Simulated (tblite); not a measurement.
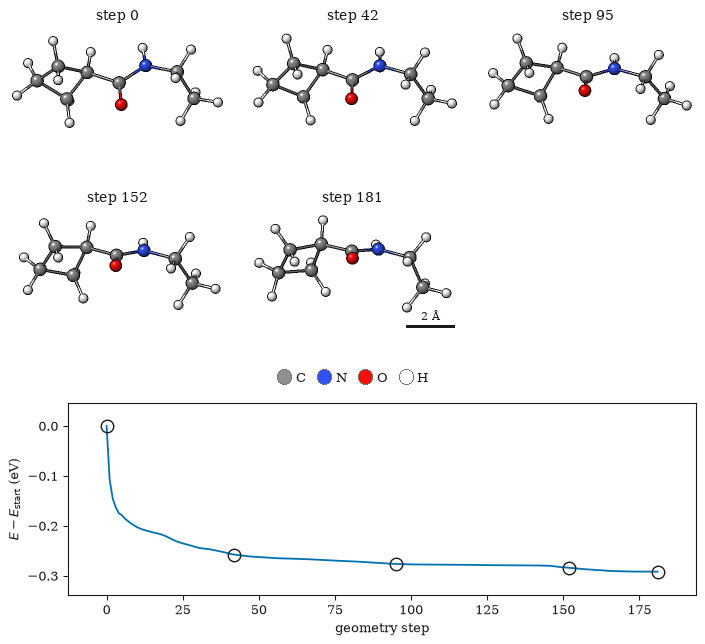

Frames of a relaxation of C$_{7}$H$_{13}$NO, marked on the history of the run. Style: ball-and-stick. Shown from a free direction.

These are results of tblite, GFN2-xTB geometry optimisation, gas phase, not measurements. 

Q: Describe the path.

A: The largest move after the best rigid fit is that of the O atom, 1.35 Å. By element the largest moves are O 1.35 Å, H 1.16 Å, C 0.64 Å, N 0.15 Å. Some distances before and after: C–C 1.555 → 1.518 Å, C–O 1.247 → 1.212 Å, C–N 1.381 → 1.354 Å, C–H 1.113 → 1.092 Å. Among the angles between lasting bonds that change: C–C–H 115.1° → 111.3°, C–C–H 110.4° → 113.9°, N–C–H 108.9° → 106.2°. Among other motions, torsion angles change about C–C by about 55°, C–N by about 30°. Over 181 geometry steps the energy falls by 0.292 eV. The run took 2.3 s on 1 thread of Arm Neoverse N1, with other jobs on the host. From step 0 to 42: an H atom moves most (0.49 Å), energy −0.257 eV. From step 42 to 95: the O atom moves most (0.46 Å), energy −0.019 eV. From step 95 to 152: the O atom moves most (0.33 Å), energy −0.008 eV. From step 152 to 181: an H atom moves most (0.52 Å), energy −0.008 eV.

```csv
step,"E − E(0), eV"
0,0.0000
1,-0.1075
2,-0.1447
3,-0.1627
4,-0.1745
5,-0.1784
6,-0.1852
7,-0.1902
8,-0.1950
9,-0.1988
10,-0.2025
19,-0.2193
28,-0.2399
37,-0.2505
46,-0.2603
55,-0.2643
64,-0.2661
73,-0.2687
82,-0.2713
91,-0.2747
100,-0.2769
109,-0.2774
118,-0.2779
127,-0.2786
136,-0.2789
145,-0.2797
154,-0.2850
163,-0.2889
172,-0.2912
181,-0.2916
```
